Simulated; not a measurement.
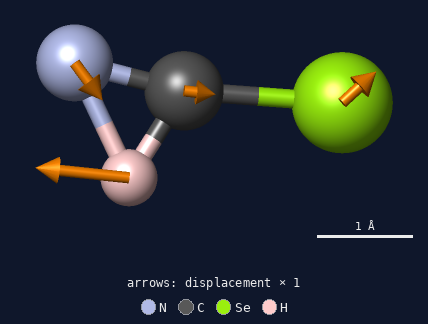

This is a relaxation of CHNSe. The starting structure is drawn; orange arrows show the displacements, at their true length. The two geometries are superimposed by the best rigid fit.

Style: ball-and-stick. Shown at a tilt.

The run was meant to prepare an end point of a later path (hydrogen shift) calculation, from a guessed geometry; whether the relaxed structure still is that end point isn't judged here.

Level of theory: RKS B3LYP/def2-SVP. Set-up: no spin polarisation; force threshold 0.02 eV/Å; at most 50 steps.

Describe the change and its energy.

Answer. The largest move after the best rigid fit is that of the H atom, 1.00 Å. Largest moves by element: H 1.00 Å, N 0.49 Å, Se 0.49 Å, C 0.34 Å. Near-neighbour distances that change, for instance: C–H 1.090 → 2.068 Å, H–N 1.337 → 1.010 Å, C–Se 1.681 → 1.725 Å, C–N 1.195 → 1.200 Å. Bonds break: C–H (1.09 → 2.07 Å). Among the angles between lasting bonds that change: C–N–H 50.6° → 138.5°, N–C–Se 170.0° → 175.0°. The energy falls by 263.6 kJ/mol in 11 geometry steps. The largest force component goes from 4 to 0.0012 eV/Å. The run took 14 s on 1 thread of Intel(R) Xeon(R) 6975P-C (Granite Rapids), on a shared host, peak memory 0.23 GiB.
